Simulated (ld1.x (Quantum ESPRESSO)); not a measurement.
# Bismuth: generating and testing an ultrasoft potential

Do these settings give a usable potential? It is generated, then checked for transferability, scattering, ghosts and hardness.

The numbers are computed with ld1.x (Quantum ESPRESSO) 7.5 (LDA (PW92), scalar-relativistic, spin-unpolarised reference atom).

## Step 1: The design

The settings as typed:

- element: bismuth (Bi, Z = 83)
- type: ultrasoft
- frozen core: [Kr] 4d10 4f14 5s2
- valence charge: 21
- reference configuration: 5p6 5d10 6s2 6p2 (charge +1)
- partial waves: 6s (bound): rcut 1.30, rcutus 1.80 bohr; 6s channel at -0.4 Ry: rcut 1.30, rcutus 1.80 bohr; 5p (bound): rcut 1.20, rcutus 1.55 bohr; 6p (bound): rcut 1.20, rcutus 1.55 bohr; 5d (bound): rcut 1.50, rcutus 1.75 bohr; 5d channel at -0.95 Ry: rcut 1.50, rcutus 1.75 bohr
- local potential: all-electron potential smoothed inside 1.15 bohr (lloc = -1)
- core correction: a·sin(br)/r model core inside 1.35 bohr
- augmentation charge: built from norm-conserving waves at rcut, not smoothed further

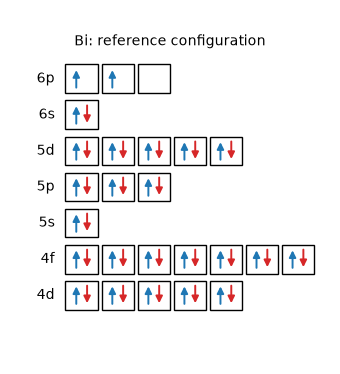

The outer shells as boxes. The arrows follow Hund's rule for the drawing; the calculation itself is spin-unpolarised.

## Step 2: Generation

The input, Bi.in:

```
 &input
   title='Bi', zed=83., rel=1, dft='PW', iswitch=3,
   config='[Xe] 4f14 5d10 6s2 6p2',
   nld=3, rlderiv=1.95, eminld=-10.0, emaxld=5.0, deld=0.04
 /
 &inputp
   pseudotype=3, tm=.true., lloc=-1, rcloc=1.15,
   nlcc=.true., rcore=1.35,
   file_pseudopw='Bi.UPF', file_wfcaegen='ae.wfc', file_wfcncgen='nc.wfc', file_beta='beta', file_chi='chi', file_wfcusgen='us.wfc'
 /
6
6S  1  0   2.00   0.00  1.30  1.80  0.0
6S  1  0   0.00  -0.40  1.30  1.80  0.0
5P  2  1   6.00   0.00  1.20  1.55  0.0
6P  3  1   2.00   0.00  1.20  1.55  0.0
5D  3  2  10.00   0.00  1.50  1.75  0.0
5D  3  2   0.00  -0.95  1.50  1.75  0.0
 &test
   configts(1)='5p6 5d10 6s2 6p2'
 /
```

The run is started by

```console
$ ld1.x < Bi.in > Bi.out
```

What the program wrote to Bi.out (without the banner and most projector matrices):

```text
     Program LD1 v.7.5
     --------------------------- All-electron run ----------------------------

     Bi
     scalar relativistic calculation

     atomic number is 83.00
     dft =PW   lsd =0 sic =0 latt =0  beta=0.20 tr2=1.0E-14
     Exchange-correlation= PW
                           (   1   4   0   0   0   0   0)
     mesh =1283 r(mesh) = 100.09897 a.u. xmin = -7.00 dx = 0.01250
     1 Ry =  13.60569312 eV, c = 137.03599908

     n l     nl                  e(Ry)          e(Ha)          e(eV)
     1 0     1S 1( 2.00)     -6660.9099     -3330.4549    -90626.2957
     2 0     2S 1( 2.00)     -1197.3674      -598.6837    -16291.0131
     2 1     2P 1( 6.00)     -1024.5166      -512.2583    -13939.2581
     3 0     3S 1( 2.00)      -289.4617      -144.7308     -3938.3268
     3 1     3P 1( 6.00)      -240.0982      -120.0491     -3266.7026
     4 0     4S 1( 2.00)       -66.8468       -33.4234      -909.4972
     4 1     4P 1( 6.00)       -50.6727       -25.3363      -689.4372
     3 2     3D 1(10.00)      -190.5005       -95.2502     -2591.8910
     5 0     5S 1( 2.00)       -12.2174        -6.1087      -166.2265
     5 1     5P 1( 6.00)        -7.6552        -3.8276      -104.1549
     4 2     4D 1(10.00)       -32.2003       -16.1002      -438.1079
     4 3     4F 1(14.00)       -11.8449        -5.9224      -161.1577
     5 2     5D 1(10.00)        -2.5976        -1.2988       -35.3419
     6 0     6S 1( 2.00)        -1.6501        -0.8251       -22.4512
     6 1     6P 1( 2.00)        -0.8609        -0.4304       -11.7126

     final scf error:  1.7E-15 reached in  21 iterations

     Etot =  -43038.018809 Ry,  -21519.009404 Ha, -585562.076536 eV

     Ekin =   48824.161849 Ry,   24412.080925 Ha,  664286.563107 eV
     Encl = -107570.280778 Ry,  -53785.140389 Ha,-1463568.229416 eV
     Eh   =   16473.911898 Ry,    8236.955949 Ha,  224138.989820 eV
     Exc  =    -765.811778 Ry,    -382.905889 Ha,  -10419.400048 eV

     normalization and overlap integrals

     s(1S/1S) =  1.000000  <r> =   0.0158  <r2> =    0.0003  r(max) =   0.0096
     s(2S/2S) =  1.000000  <r> =   0.0665  <r2> =    0.0052  r(max) =   0.0561
     s(2P/2P) =  1.000000  <r> =   0.0606  <r2> =    0.0045  r(max) =   0.0471
     s(3S/3S) =  1.000000  <r> =   0.1717  <r2> =    0.0337  r(max) =   0.1582
     s(3P/3P) =  1.000000  <r> =   0.1738  <r2> =    0.0350  r(max) =   0.1582
     s(4S/4S) =  1.000000  <r> =   0.3773  <r2> =    0.1606  r(max) =   0.3565
     s(4P/4P) =  1.000000  <r> =   0.4029  <r2> =    0.1844  r(max) =   0.3748
     s(3D/3D) =  1.000000  <r> =   0.1575  <r2> =    0.0290  r(max) =   0.1295
     s(5S/5S) =  1.000000  <r> =   0.8299  <r2> =    0.7716  r(max) =   0.7739
     s(5P/5P) =  1.000000  <r> =   0.9474  <r2> =    1.0120  r(max) =   0.8553
     s(4D/4D) =  1.000000  <r> =   0.4227  <r2> =    0.2062  r(max) =   0.3795
     s(4F/4F) =  1.000000  <r> =   0.4411  <r2> =    0.2322  r(max) =   0.3434
     s(5D/5D) =  1.000000  <r> =   1.2326  <r2> =    1.7579  r(max) =   1.0316
     s(6S/6S) =  1.000000  <r> =   2.1178  <r2> =    5.0513  r(max) =   1.8564
     s(6P/6P) =  1.000000  <r> =   2.7844  <r2> =    8.8064  r(max) =   2.3541

     ------------------------ End of All-electron run ------------------------

     --------------------- Generating US pseudopotential ---------------------

      Generating local potential from pseudized AE potential:
      Matching radius rcloc =   1.1500

      Local pseudo, rcloc= 1.140 Estimated cut-off energy=    19.09 Ry

      Computing core charge for nlcc:

       r > 1.36 : true rho core
       r < 1.36 : rho core = a sin(br)/r    a=   1.26  b=   2.07

      Integrated core pseudo-charge :   0.97

      Wfc   6S  rcut= 1.292  Using Troullier-Martins method
      Wfc-us  6S rcutus= 1.788  Estimated cut-off energy=    13.64 Ry

      Wfc   6S  rcut= 1.292  Using Troullier-Martins method
      Wfc-us  6S rcutus= 1.788  Estimated cut-off energy=    15.28 Ry

      Wfc   5P  rcut= 1.199  Using Troullier-Martins method
      Wfc-us  5P rcutus= 1.539  Estimated cut-off energy=    36.76 Ry

      Wfc   6P  rcut= 1.199  Using Troullier-Martins method
      Wfc-us  6P rcutus= 1.539  Estimated cut-off energy=    68.20 Ry

      Wfc   5D  rcut= 1.501  Using Troullier-Martins method
      Wfc-us  5D rcutus= 1.744  Estimated cut-off energy=    39.29 Ry

      Wfc   5D  rcut= 1.501  Using Troullier-Martins method
      Wfc-us  5D rcutus= 1.744  Estimated cut-off energy=    58.63 Ry

     ------------------- End of pseudopotential generation -------------------

     [... the all-electron block is printed once more ...]


     Computing logarithmic derivative in   1.93950
     Computing logarithmic derivative in   1.93950
     Computing the partial wave expansion
     R is outside the sphere for l=    0 j= 0.00
     R is outside the sphere for l=    0 j= 0.00
     R is outside the sphere for l=    1 j= 0.00
     R is outside the sphere for l=    1 j= 0.00
     R is outside the sphere for l=    2 j= 0.00
     R is outside the sphere for l=    2 j= 0.00

     ---------------------- Testing the pseudopotential ----------------------

     Bi
     scalar relativistic calculation

     atomic number is 83.00   valence charge is 21.00
     dft =PW   lsd =0 sic =0 latt =0  beta=0.20 tr2=1.0E-14
     mesh =1283 r(mesh) = 100.09897 xmin = -7.00 dx = 0.01250

     n l     nl             e AE (Ry)        e PS (Ry)    De AE-PS (Ry)
     2 1     5P   1( 6.00)       -7.65525       -7.78194        0.12670  !
     3 2     5D   1(10.00)       -2.59758       -2.71218        0.11460  !
     1 0     6S   1( 2.00)       -1.65013       -1.74448        0.09434  !
     3 1     6P   1( 2.00)       -0.86086       -0.77392       -0.08694  !

     eps = 6.9E-15  iter = 36

     Etot =  -43038.018809 Ry,  -21519.009404 Ha, -585562.076536 eV
     Etotps =  -338.647015 Ry,    -169.323507 Ha,   -4607.527358 eV

     Ekin =      94.104691 Ry,      47.052346 Ha,    1280.359548 eV
     Encl =    -741.735236 Ry,    -370.867618 Ha,  -10091.822003 eV
     Ehrt =     266.965810 Ry,     133.482905 Ha,    3632.254888 eV
     Ecxc =     -29.900180 Ry,     -14.950090 Ha,    -406.812676 eV
     (Ecc =      -0.727659 Ry,      -0.363830 Ha,      -9.900306 eV)
     Epseu=      71.917901 Ry,      35.958950 Ha,     978.492885 eV

     ---------------------- End of pseudopotential test ----------------------
```

Wall time 3.2 s (1 thread of Neoverse-V2, shared host). This counts the later configuration tests of the new file too.

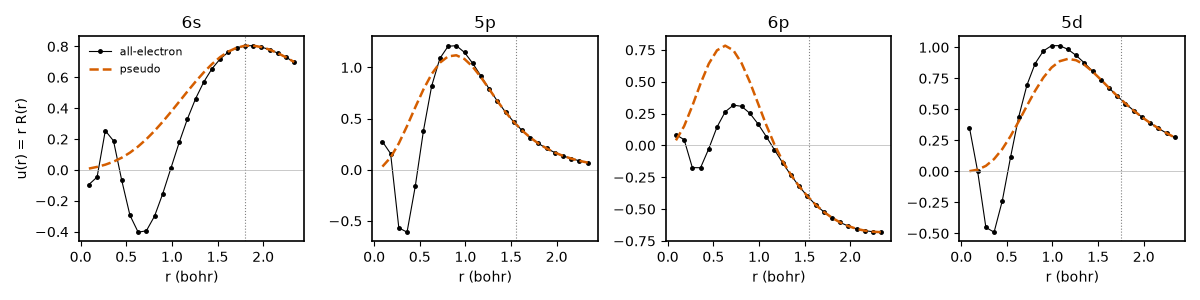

Bound waves of the atom and their pseudo partners (6s, 5p, 6p, 5d), with the matching radii dotted. The curves join 26 sampled radii, too few to resolve the innermost nodes.

[end of part 1 of 2]
